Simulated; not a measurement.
# The band structure of HfSi₂N₄ monolayer in an electric field

HfSi₂N₄ monolayer, a = 3.020 Å in the plane. Computed with PBE (a plane-wave cutoff of 420 eV and 18 × 18 × 1 k-points). The field stands at right angles to the layer. Each panel has its zero at its own valence-band top.

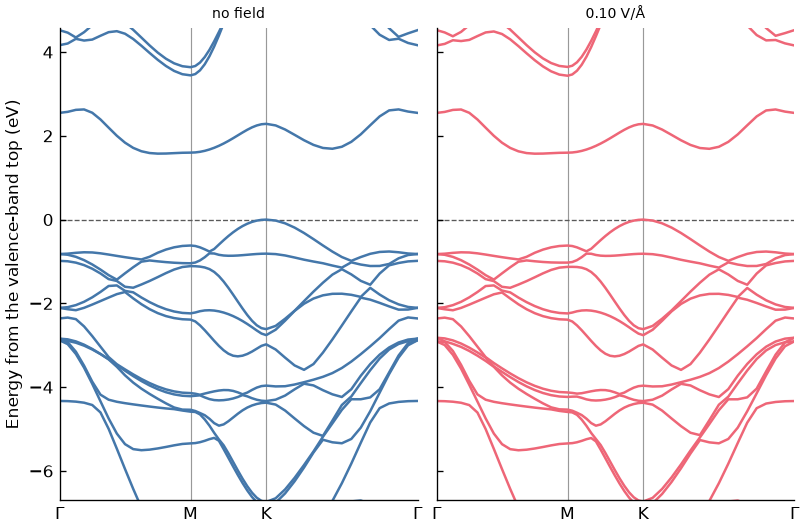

| field | gap on the path (eV) | smallest vertical gap (eV) | valence top | conduction bottom |
| --- | --- | --- | --- | --- |
| no field | 1.57 | 2.21 | K | between M and Γ (about 25 % of the way from M) |
| 0.10 V/Å | 1.57 | 2.21 | K | between M and Γ (about 25 % of the way from M) |

The gap on this path changes by less than 0.01 eV. Gaps from PBE tend to fall short of measured ones, often by a third or more. Spin–orbit coupling is left out.

Measured cost of the runs behind these results (PBE-D3(BJ), HfSi2N4, 7 atoms, k-mesh 18×18×1, cutoff 420 eV), all on 2 threads of Intel Xeon Platinum 8488C (Sapphire Rapids), shared host:

| run | wall time |
| --- | --- |
| SCF, bands and DOS | 18 s |
| SCF and bands | 20 s |
